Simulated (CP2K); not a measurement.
# ZrO (SMILES [O][Zr]): PM6

Aim: the energy change on altering one bond length of ZrO at PM6, from 2 runs. 

The results are computed with CP2K 2026.2.

2 further runs of the same task are left out: 2 set aside as unsound or not needed.

### 1 The molecule

ZrO: 2 atoms, total charge 0, spin state singlet. As SMILES, `[O][Zr]`. Geometry: the measured bond length.

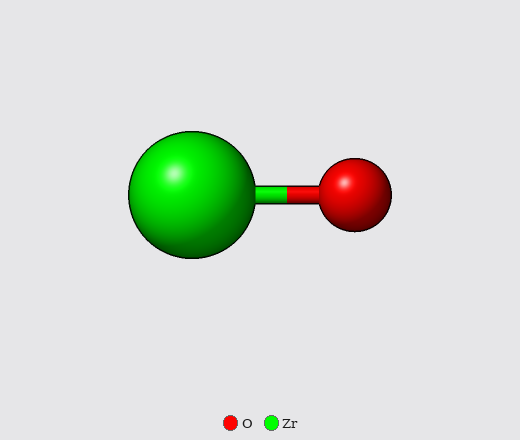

Viewed from a chosen angle; oxygen red, zirconium green.

### 2 The energy at PM6

molecule.xyz reads:

```xyz
2

O      0.000000     0.000000     0.000000
Zr     0.000000     0.000000     1.711600
```

qs.inp reads:

```
&GLOBAL
 PROJECT_NAME qs
 RUN_TYPE ENERGY
 PRINT_LEVEL MEDIUM
&END GLOBAL
&FORCE_EVAL
 METHOD Quickstep
 &DFT
  CHARGE 0
  MULTIPLICITY 1
  &QS
   METHOD PM6
   EPS_DEFAULT 1.0E-10
   &SE
    &COULOMB
     CUTOFF [angstrom] 50
     RC_RANGE [angstrom] 0
    &END COULOMB
    &EXCHANGE
     CUTOFF [angstrom] 50
     RC_RANGE [angstrom] 0
    &END EXCHANGE
   &END SE
  &END QS
  &POISSON
   PERIODIC NONE
   POISSON_SOLVER ANALYTIC
  &END POISSON
  &SCF
   SCF_GUESS ATOMIC
   EPS_SCF 1.0E-07
   MAX_SCF 80
   ADDED_MOS 2
   &DIAGONALIZATION
    ALGORITHM STANDARD
   &END DIAGONALIZATION
   &MIXING
    METHOD DIRECT_P_MIXING
    ALPHA 0.4
   &END MIXING
   &SMEAR ON
    METHOD FERMI_DIRAC
    ELECTRONIC_TEMPERATURE [K] 300
   &END SMEAR
  &END SCF
  &PRINT
   &MOMENTS
    PERIODIC F
    REFERENCE COM
    MAX_MOMENT 1
   &END MOMENTS
   &MO ON
    ENERGIES T
    OCCUPATION_NUMBERS T
    NDIGITS 6
    &EACH
     QS_SCF 0
    &END EACH
    ADD_LAST NUMERIC
   &END MO
   &HIRSHFELD OFF
   &END HIRSHFELD
  &END PRINT
 &END DFT
 &SUBSYS
  &CELL
   ABC [angstrom] 16 16 17.7
   PERIODIC NONE
  &END CELL
  &TOPOLOGY
   COORD_FILE_NAME molecule.xyz
   COORD_FILE_FORMAT XYZ
   &CENTER_COORDINATES
   &END CENTER_COORDINATES
  &END TOPOLOGY
 &END SUBSYS
&END FORCE_EVAL
```

Launch:

```console
$ OMP_NUM_THREADS=1 cp2k.psmp -i qs.inp -o qs.out
```

The log of the run:

```text
CP2K| version string:                                       CP2K version 2026.2
[...]
 GLOBAL| Method name                                                        CP2K
[...]
 GLOBAL| Run type                                                         ENERGY
[...]
                             - Atoms:                                          2
[...]
                             - Spherical basis functions:                     13
[...]
 Number of electrons:                                                         10
[...]
     1 P_Mix/Diag. 0.40E+00    0.0     0.51067176       -11.1504134123 -1.12E+01
[...]
    21 DIIS/Diag.  0.31E-07    0.0     0.00000004       -12.7651711446 -2.13E-14
  *** SCF run converged in    21 steps ***
  Core-core repulsion energy [eV]:                            146.29394403101438
  Core Hamiltonian energy [eV]:                              -590.60068361494734
  Two-electron integral energy [eV]:                          193.89753514694800
  Electronic energy [eV]:                                    -493.65191604147333
  Electronic entropic energy:                                  -0.00000000000000
  Fermi energy:                                                -0.05034936476695
  Total energy [eV]:                                         -347.35797201045898
  Atomic reference energy [eV]:                               348.58388514729171
  Heat of formation [kcal/mol]:                                28.27023076952983
[...]
 SE_DIPOLE| Moment [Debye]          0.00000000       0.00000000      -7.81616320
 SE_DIPOLE| Derivative [a.u.]       0.00000000       0.00000000       0.00000000
 ENERGY| Total FORCE_EVAL ( QS ) energy [hartree]            -12.765171144604126
[...]
```

Run time: 0.28 s. Hardware: 1 thread of Arm Neoverse V1, shared host.

### 3 The distorted shape

molecule.xyz reads:

```xyz
2

O     -0.044937     0.022042     0.076973
Zr    -0.005585     0.003338     1.721086
```

molecule.inp reads:

```
&GLOBAL
  PROJECT molecule
  RUN_TYPE ENERGY
  PRINT_LEVEL MEDIUM
&END GLOBAL

&FORCE_EVAL
  METHOD QUICKSTEP
  &DFT
    &QS
      METHOD PM6
      EPS_DEFAULT 1.0E-10
      &SE
        &COULOMB
          CUTOFF [angstrom] 50
          RC_RANGE [angstrom] 0
        &END COULOMB
        &EXCHANGE
          CUTOFF [angstrom] 50
          RC_RANGE [angstrom] 0
        &END EXCHANGE
      &END SE
    &END QS
    # no periodic images
    &POISSON
      PERIODIC NONE
      POISSON_SOLVER ANALYTIC
    &END POISSON
    &SCF
      SCF_GUESS ATOMIC
      EPS_SCF 1.0E-07
      MAX_SCF 80
      ADDED_MOS 2
      &DIAGONALIZATION
        ALGORITHM STANDARD
      &END DIAGONALIZATION
      &MIXING
        METHOD DIRECT_P_MIXING
        ALPHA 0.4
      &END MIXING
      &SMEAR ON
        METHOD FERMI_DIRAC
        ELECTRONIC_TEMPERATURE [K] 300
      &END SMEAR
    &END SCF
    &PRINT
      &MOMENTS
        PERIODIC F
        REFERENCE COM
        MAX_MOMENT 1
      &END MOMENTS
      &MO ON
        ENERGIES T
        OCCUPATION_NUMBERS T
        NDIGITS 6
        &EACH
          QS_SCF 0
        &END EACH
        ADD_LAST NUMERIC
      &END MO
      &HIRSHFELD OFF
      &END HIRSHFELD
    &END PRINT
  &END DFT
  &SUBSYS
    # box in angstrom
    &CELL
      ABC 16 16 17.6
      PERIODIC NONE
    &END CELL
    &TOPOLOGY
      COORD_FILE_NAME molecule.xyz
      COORD_FILE_FORMAT XYZ
      &CENTER_COORDINATES
      &END CENTER_COORDINATES
    &END TOPOLOGY
  &END SUBSYS
&END FORCE_EVAL
```

Launch:

```console
$ OMP_NUM_THREADS=1 cp2k.psmp -i molecule.inp -o molecule.out
```

The log of the run:

```text
CP2K| version string:                                       CP2K version 2026.2
[...]
 GLOBAL| Method name                                                        CP2K
[...]
 GLOBAL| Run type                                                         ENERGY
[...]
                             - Atoms:                                          2
[...]
                             - Spherical basis functions:                     13
[...]
 Number of electrons:                                                         10
[...]
     1 P_Mix/Diag. 0.40E+00    0.0     0.53748447       -11.0707073268 -1.11E+01
[...]
    18 DIIS/Diag.  0.42E-07    0.0     0.00000008       -12.7519338436 -1.42E-14
  *** SCF run converged in    18 steps ***
  Core-core repulsion energy [eV]:                            150.62574164496533
  Core Hamiltonian energy [eV]:                              -590.88454992490733
  Two-electron integral energy [eV]:                          186.52208309692438
  Electronic energy [eV]:                                    -497.62350837644505
  Electronic entropic energy:                                  -0.00000000000000
  Fermi energy:                                                -0.04924198033395
  Total energy [eV]:                                         -346.99776673147977
  Atomic reference energy [eV]:                               348.58388514729171
  Heat of formation [kcal/mol]:                                36.57676249285733
[...]
 SE_DIPOLE| Moment [Debye]         -0.18498004       0.08792099      -7.72840229
 SE_DIPOLE| Derivative [a.u.]       0.00000000       0.00000000       0.00000000
 ENERGY| Total FORCE_EVAL ( QS ) energy [hartree]            -12.751933843595181
[...]
```

Wall time 0.28 s (1 thread of Arm Neoverse V1, shared host).

### 4 What came out

At PM6:

| quantity | value |
| --- | --- |
| first shape: total energy | -12.76517 Eh |
| first shape: dipole moment | 7.82 D |
| first shape: HOMO energy | -5.58 eV |
| first shape: LUMO energy | -0.46 eV |
| first shape: HOMO–LUMO gap | 5.12 eV |
| first shape: heat of formation | 28.3 kcal/mol |
| distorted shape: total energy | -12.75193 Eh |
| distorted shape: dipole moment | 7.73 D |
| distorted shape: HOMO energy | -5.55 eV |
| distorted shape: LUMO energy | -0.43 eV |
| distorted shape: HOMO–LUMO gap | 5.12 eV |
| distorted shape: heat of formation | 36.6 kcal/mol |
| energy change with the O1–Zr2 bond shortened from 1.712 to 1.645 Å | 0.360 eV |

With the O1–Zr2 bond shortened from 1.712 to 1.645 Å the energy rises by 0.36 eV (34.8 kJ/mol). The first shape isn't relaxed at this level, so the change isn't measured from a minimum.
